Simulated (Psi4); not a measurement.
# AlH3 (SMILES [AlH3]) at B3LYP/def2-TZVPPD

Aim: the vertical singlet–triplet gap of AlH3 at B3LYP/def2-TZVPPD, from 2 runs. 

Program for the calculation: Psi4 1.11.

1 further run of the same task is left out (set aside as unsound or not needed).

### 1 The system as given

The species is AlH3 (4 atoms), meant as a singlet with charge 0. As SMILES, `[AlH3]`. The coordinates come from a PBE0-D4/def2-TZVP relaxation.

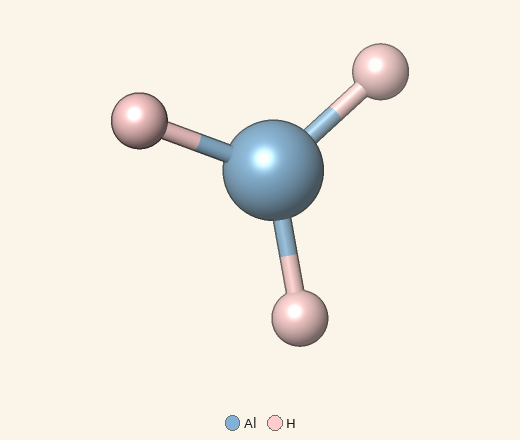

The structure, seen from a chosen angle (aluminium light blue, hydrogen pink).

### 2 Energy and forces at B3LYP/def2-TZVPPD

The input, alh3.json:

```json
{
  "schema_name": "qcschema_input",
  "schema_version": 1,
  "molecule": {
    "schema_name": "qcschema_molecule",
    "schema_version": 2,
    "symbols": ["Al", "H", "H", "H"],
    "geometry": [0.02588925, -0.02796795, -0.0096376, 1.19657458, 1.26781726, 2.42565245, -2.53374479, -1.57225214, 0.19861022, 1.41616076, 0.21864131, -2.65298651],
    "molecular_charge": 0,
    "molecular_multiplicity": 1,
    "fix_symmetry": "c1",
    "fix_com": true,
    "fix_orientation": true
  },
  "driver": "gradient",
  "model": {
    "method": "b3lyp",
    "basis": "def2-TZVPPD"
  },
  "keywords": {
    "puream": true,
    "e_convergence": 1e-09,
    "d_convergence": 1e-08,
    "scf_type": "pk",
    "dft_radial_points": 99,
    "dft_spherical_points": 590
  }
}
```

Command:

```console
psi4 --qcschema alh3.json -n 1 --memory 2200MB
```

stdout:

```text
[...]
  Running in c1 symmetry.
[...]
  Nuclear repulsion =   13.592190812029287
[...]
  Multiplicity = 1
[...]
  Nalpha       = 8
  Nbeta        = 8
[...]
    Number of basis functions: 99
[...]
   @RKS iter   1:  -244.20096436599542   -4.12818e-01   2.61883e-03 ADIIS/DIIS
[...]
   @RKS iter   7:  -244.23320106268761   -1.41085e-10   5.51332e-09 DIIS
[...]
    Orbital Energies [Eh]
    ---------------------
    Doubly Occupied:
       1A    -56.025113     2A     -4.134296     3A     -2.692624
       4A     -2.683549     5A     -2.683549     6A     -0.423877
       7A     -0.308523     8A     -0.308513
[...]
  @RKS Final Energy:  -244.23320106268761
   => Energetics <=
    Nuclear Repulsion Energy =             13.5921908120292869
    One-Electron Energy =                -365.7565903208896998
    Two-Electron Energy =                 123.8638670060251741
    DFT Exchange-Correlation Energy =     -15.9326685598523774
    Empirical Dispersion Energy =           0.0000000000000000
    VV10 Nonlocal Energy =                  0.0000000000000000
    Total Energy =                       -244.2332010626876126
[...]
 Multipole Moments:
 ------------------------------------------------------------------------------------
     Multipole            Electronic (a.u.)      Nuclear  (a.u.)        Total (a.u.)
 ------------------------------------------------------------------------------------
 L = 1.  Multiply by 2.5417464519 to convert [e a0] to [Debye]
 Dipole X            :         -0.4159816            0.4155508           -0.0004308
 Dipole Y            :          0.4499754           -0.4493769            0.0005985
 Dipole Z            :          0.1539692           -0.1540126           -0.0000435
 Magnitude           :                                                    0.0007387
[...]
  -Total Gradient:
     Atom            X                  Y                   Z
    ------   -----------------  -----------------  -----------------
       1       -0.000034673953     0.000029488428     0.000009814728
       2        0.000716958103     0.000774631305     0.001477514098
       3       -0.001538433732    -0.000943582767     0.000126395793
       4        0.000856365601     0.000139616679    -0.001613638912
[...]
```

The result, in JSON:

```text
{
 "driver": "gradient",
 "model": {
  "method": "b3lyp",
  "basis": "def2-TZVPPD"
 },
 "success": true,
 "return_result": [-3.467395334009206e-05, 2.948842751725383e-05, 9.814728028061454e-06, 0.0007169581034751696, 0.0007746313053235768, 0.001477514097954588, -0.0015384337319561125, -0.0009435827667749058, 0.00012639579295214195, 0.0008563656012267329, 0.0001396166793475196, -0.0016136389123010964],
 "properties": {
  "calcinfo_nbasis": 99,
  "calcinfo_nmo": 99,
  "calcinfo_nalpha": 8,
  "calcinfo_nbeta": 8,
  "calcinfo_natom": 4,
  "nuclear_repulsion_energy": 13.592190812029287,
  "return_energy": -244.2332010626876,
  "return_gradient": [-3.467395334009206e-05, 2.948842751725383e-05, 9.814728028061454e-06, 0.0007169581034751696, 0.0007746313053235768, 0.001477514097954588, -0.0015384337319561125, -0.0009435827667749058, 0.00012639579295214195, 0.0008563656012267329, 0.0001396166793475196, -0.0016136389123010964],
  "scf_one_electron_energy": -365.7565903208897,
  "scf_two_electron_energy": 123.86386700602517,
  "scf_xc_energy": -15.932668559852377,
  "scf_dipole_moment": [-0.0004308310034060181, 0.0005984936877366231, -4.3477069648856226e-05],
  "scf_total_energy": -244.2332010626876,
  "scf_total_gradient": [-3.467395334009206e-05, 2.948842751725383e-05, 9.814728028061454e-06, 0.0007169581034751696, 0.0007746313053235768, 0.001477514097954588, -0.0015384337319561125, -0.0009435827667749058, 0.00012639579295214195, 0.0008563656012267329, 0.0001396166793475196, -0.0016136389123010964],
  "scf_iterations": 7
 }
}
```

Run time: 14 s. Hardware: 1 thread of AMD EPYC 7R43 (Zen 3), shared host; peak memory 0.97 GiB.

### 3 The triplet

The input, alh3.xyz:

```xyz
4
AlH3
Al     0.013700    -0.014800    -0.005100
H      0.633200     0.670900     1.283600
H     -1.340800    -0.832000     0.105100
H      0.749400     0.115700    -1.403900
```

The input, job.py:

```python
import psi4

psi4.set_memory(2200000000)
psi4.set_num_threads(1)
psi4.set_output_file('output.dat', False)

with open('alh3.xyz') as f:
    atoms = ''.join(f.readlines()[2:])
mol = psi4.geometry('0 3\n' + atoms + 'symmetry c1')

psi4.set_options({
    'basis': 'def2-TZVPPD',
    'reference': 'uks',
    'puream': True,
    'e_convergence': 1e-09,
    'd_convergence': 1e-08,
    'scf_type': 'pk',
    'dft_radial_points': 99,
    'dft_spherical_points': 590,
    'maxiter': 100,
})

energy_value, wavefunction = psi4.gradient("b3lyp", molecule=mol, return_wfn=True)
psi4.oeprop(wavefunction, "LOWDIN_CHARGES", "MAYER_INDICES", "DIPOLE", title="B3LYP")
print('gradient / Eh bohr^-1')
print(energy_value.np.round(6))
print(f'energy = {wavefunction.energy():.10f} Eh')
for k, v in sorted(psi4.core.scalar_variables().items()):
    print(f'{k:45s} {v:18.10f}')
```

Command:

```console
python job.py
```

output.dat:

```text
[...]
  Running in c1 symmetry.
[...]
  Nuclear repulsion =   13.592190814956911
[...]
  Multiplicity = 3
[...]
  Nalpha       = 9
  Nbeta        = 7
[...]
    Number of basis functions: 99
[...]
   @UKS iter   1:  -244.01464230026420   -2.26496e-01   2.73235e-03 DIIS/ADIIS
[...]
   @UKS iter  17:  -244.05102139590321   -1.16529e-11   2.69219e-09 DIIS
[...]
   @S^2 Observed:                2.005473317E+00
[...]
    Orbital Energies [Eh]
    ---------------------
    Alpha Occupied:
       1A    -56.033565     2A     -4.144320     3A     -2.700214
       4A     -2.699005     5A     -2.693554     6A     -0.498529
       7A     -0.393040     8A     -0.343524     9A     -0.144957
    Alpha Virtual:
      10A     -0.020066    11A     -0.000751    12A      0.010307
      13A      0.020666    14A      0.044939    15A      0.051928
      16A      0.066906    17A      0.081287    18A      0.104897
      19A      0.136231    20A      0.139110    21A      0.154566
      22A      0.168969    23A      0.181331    24A      0.192636
      25A      0.206417    26A      0.241220    27A      0.248125
[...]
  @UKS Final Energy:  -244.05102139590321
   => Energetics <=
    Nuclear Repulsion Energy =             13.5921908149569113
    One-Electron Energy =                -365.3336299682344475
    Two-Electron Energy =                 123.5498534423521164
    DFT Exchange-Correlation Energy =     -15.8594356849777753
    Empirical Dispersion Energy =           0.0000000000000000
    VV10 Nonlocal Energy =                  0.0000000000000000
    Total Energy =                       -244.0510213959032058
[...]
  -Total Gradient:
     Atom            X                  Y                   Z
    ------   -----------------  -----------------  -----------------
       1        0.018663683248     0.003256345694    -0.035423974391
       2       -0.011825603864    -0.006677521427     0.002803810088
       3        0.003917666557     0.005307722368     0.012199042273
       4       -0.010755543647    -0.001886391111     0.020421252218
[...]
 Multipole Moments:
 ------------------------------------------------------------------------------------
     Multipole            Electronic (a.u.)      Nuclear  (a.u.)        Total (a.u.)
 ------------------------------------------------------------------------------------
 L = 1.  Multiply by 2.5417464519 to convert [e a0] to [Debye]
 Dipole X            :          0.2125036            0.0006119            0.2131155
 Dipole Y            :          0.0380607           -0.0008742            0.0371866
 Dipole Z            :         -0.4044454            0.0000874           -0.4043580
 Magnitude           :                                                    0.4585918
[...]
```

Standard output:

```text
gradient / Eh bohr^-1
[[ 0.018664  0.003256 -0.035424]
 [-0.011826 -0.006678  0.002804]
 [ 0.003918  0.005308  0.012199]
 [-0.010756 -0.001886  0.020421]]
energy = -244.0510213959 Eh
CURRENT ENERGY                                   -244.0510213959
CURRENT REFERENCE ENERGY                         -244.0510213959
DD SOLVATION ENERGY                                 0.0000000000
DFT FUNCTIONAL TOTAL ENERGY                      -244.0510213959
DFT TOTAL ENERGY                                 -244.0510213959
DFT VV10 ENERGY                                     0.0000000000
DFT XC ENERGY                                     -15.8594356850
GRID ELECTRONS ALPHA                                9.0000000122
GRID ELECTRONS BETA                                 7.0000000080
GRID ELECTRONS TOTAL                               16.0000000202
NUCLEAR REPULSION ENERGY                           13.5921908150
ONE-ELECTRON ENERGY                              -365.3336299682
PCM POLARIZATION ENERGY                             0.0000000000
PE ENERGY                                           0.0000000000
SCF ITERATION ENERGY                             -244.0510213959
SCF ITERATIONS                                     17.0000000000
SCF TOTAL ENERGY                                 -244.0510213959
TWO-ELECTRON ENERGY                               123.5498534424
XC GRID RADIAL POINTS                              99.0000000000
XC GRID SPHERICAL POINTS                          590.0000000000
XC GRID TOTAL POINTS                           226477.0000000000
```

Wall time 38 s (1 thread of AMD EPYC 7R43 (Zen 3), shared host); peak memory 0.98 GiB.

### 4 Summary of results

Level: B3LYP/def2-TZVPPD.

| quantity | value |
| --- | --- |
| singlet: total energy | -244.23320 Eh |
| singlet: dipole moment | 0.00 D |
| singlet: HOMO energy | -8.40 eV |
| singlet: LUMO energy | -1.98 eV |
| singlet: HOMO–LUMO gap | 6.41 eV |
| singlet: largest force on an atom | 0.094 eV/Å |
| triplet: total energy | -244.05102 Eh |
| triplet: dipole moment | 1.17 D |
| triplet: HOMO energy (highest over α and β) | -3.94 eV |
| triplet: ⟨S²⟩ | 2.005 |
| triplet: largest force on an atom | 2.066 eV/Å |
| vertical energy of the triplet above the singlet | 4.957 eV |

**Reading.** At this shape the triplet lies 4.96 eV (114 kcal/mol) above the singlet.
